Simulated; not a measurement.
C₄H₂N₂OSe (SMILES N#Cc1nc[se]c1O)

Input file:

```
crystal:
  periodic: [false, false, false]
  atoms:
    - {symbol: C, position_ang: [-1.379401, 0.238220, -0.193766]}
    - {symbol: C, position_ang: [-0.364236, 1.239306, -0.201184]}
    - {symbol: C, position_ang: [1.504305, 2.161874, 0.574989]}
    - {symbol: C, position_ang: [-0.371948, 2.285342, -1.105781]}
    - {symbol: "N", position_ang: [-2.213802, -0.566724, -0.203144]}
    - {symbol: N, position_ang: [0.668932, 1.200589, 0.699189]}
    - {symbol: O, position_ang: [-1.304707, 2.455910, -2.034883]}
    - {symbol: Se, position_ang: [1.109786, 3.389542, -0.810041]}
    - {symbol: H, position_ang: [2.390717, 2.302832, 1.197759]}
    - {symbol: H, position_ang: [-1.141305, 3.238609, -2.571186]}
basis:
  gaussian:
    orbitals: def2-SVPD
magnetization:
  spin_polarized: false
hamiltonian:
  xc: {name: PBE0}
output: {forces: true, orbitals: {seedname: orbitals}}
```

Launched as:

```sh
dft run input.yaml --threads 4 --pin off --max-ram 7830MiB --events-out events.jsonl --progress --plain --runs-dir runs
```

Geometry: PBE0-D3(BJ)/def2-SVP.

Method: isolated molecule in a Gaussian basis; Kohn-Sham density functional theory, functional PBE0.

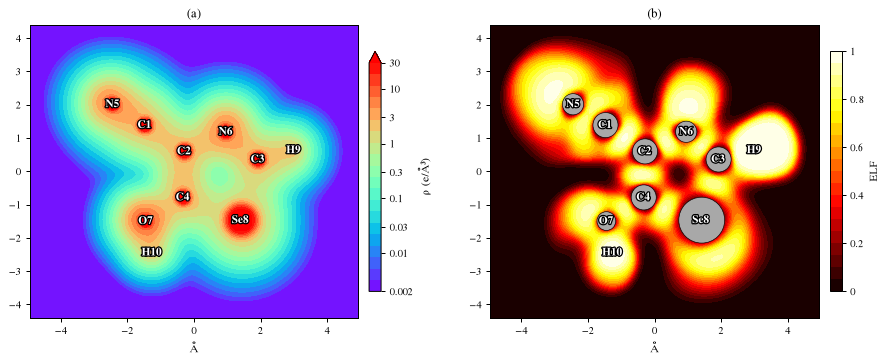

Figure 1. (a) electron density; (b) ELF on the molecular plane. Grey discs cover the atomic cores in the ELF map.

Question: Describe what can be read from this map.

Answer: The plane passes through C, N, O, Se and H nuclei.
C–N (1.16 Å): the density is about 3.4 e/Å³ at the midpoint; the ELF peaks at about 0.85 between the atoms: a multiple bond.
C–O (1.33 Å): ρ is about 2.5 e/Å³ halfway; the ELF peaks at about 0.90 between the atoms: a polar covalent bond.
C–C (1.38 Å): ρ at the midpoint is about 2.1 e/Å³; the ELF peaks at about 0.95 between the atoms; localised, covalent bonding.
C–Se (1.87 Å): ρ is about 1.1 e/Å³ halfway; the ELF peaks at about 0.90 between the atoms (localised, covalent bonding).
O–H (0.96 Å): ρ at the midpoint is about 3.8 e/Å³; the ELF climbs to about 1 towards the hydrogen, as it does in any bond to H; a covalent bond by its length.
The ELF also peaks beside Se8, O7, N6 and N5, away from the bonds: lone-pair regions.

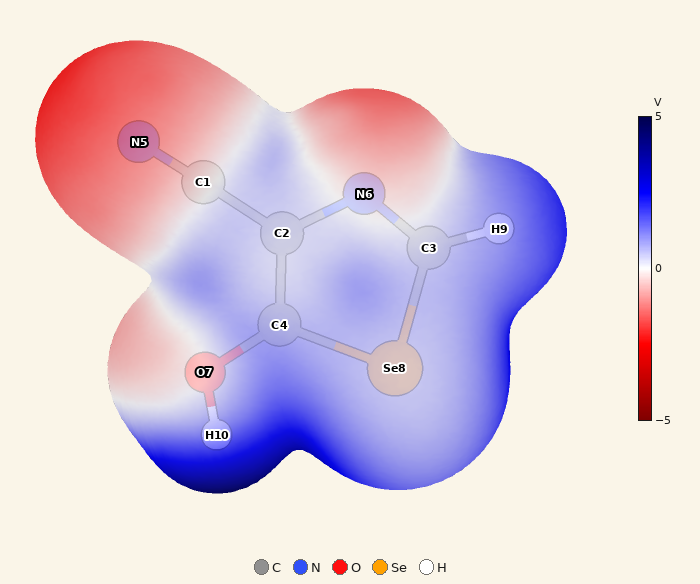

Figure 2. The electrostatic potential painted on the density surface at 0.004 e/bohr³, seen at a tilt; the colour scale runs from red (negative) to blue (positive).

Question: Which sites attract a positive test charge, and which a negative one?

Answer: A positive charge is drawn to the negative regions and a negative charge to the positive ones. The most negative region (about −2.2 V) lies over N5, the most positive (about +4.7 V) over H10. N5 is a likely acceptor of a hydrogen bond.

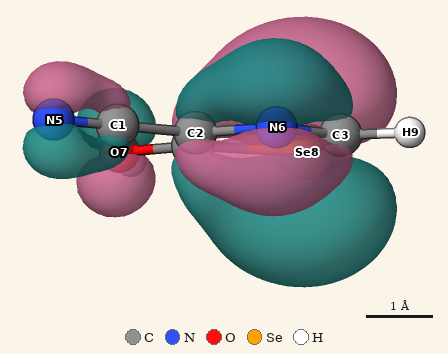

Figure 3. The HOMO−1 at ±0.08 Å⁻³ᐟ² (teal and pink are the two phases), seen from one side.

Question: Describe this orbital and give its energy.

Answer: It lies mainly on Se8 (about 60 %), N6 (about 15 %) and C4 (about 5 %); it changes sign across the molecular plane (π type). Its energy is −8.41 eV.

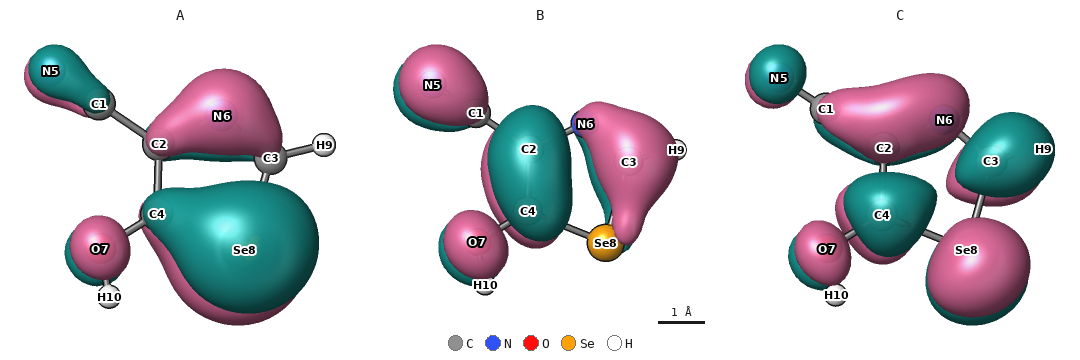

Figure 4. Three frontier orbitals at ±0.08 Å⁻³ᐟ² (teal and pink are the two phases), in no order.

Question: Order the three orbitals by energy and name them.

Answer: A is the HOMO−1 (−8.41 eV). Its weight (Hirshfeld) is mainly on Se8 (about 60 %), N6 (about 15 %) and C4 (about 5 %); it changes sign across the molecular plane (π type). B is the HOMO (−7.29 eV). Its weight (Hirshfeld) is mainly on C2 (about 20 %), C4 (about 20 %), C3 (about 15 %), N5 (about 15 %) and O7 (about 10 %); it changes sign across the molecular plane (π type); π-bonding across C2–C4; π-antibonding (a node) across C4–O7. C is the LUMO (−1.67 eV). By Hirshfeld shares it lies mainly on Se8 (about 25 %), C4 (about 25 %), C3 (about 15 %), N6 (about 10 %), C2 (about 10 %) and O7 (about 5 %); it changes sign across the molecular plane (π type); π-bonding across C2–N6; π-antibonding (a node) across C2–C4, C3–N6, C3–Se8 and C4–Se8.

Question: What is the HOMO–LUMO gap?

Answer: 5.62 eV between the orbital energies.

The run behind this (10 atoms in its input) took 5.7 s of wall time on 4 threads of Arm Neoverse V1. The host was shared, and the program was a development build.
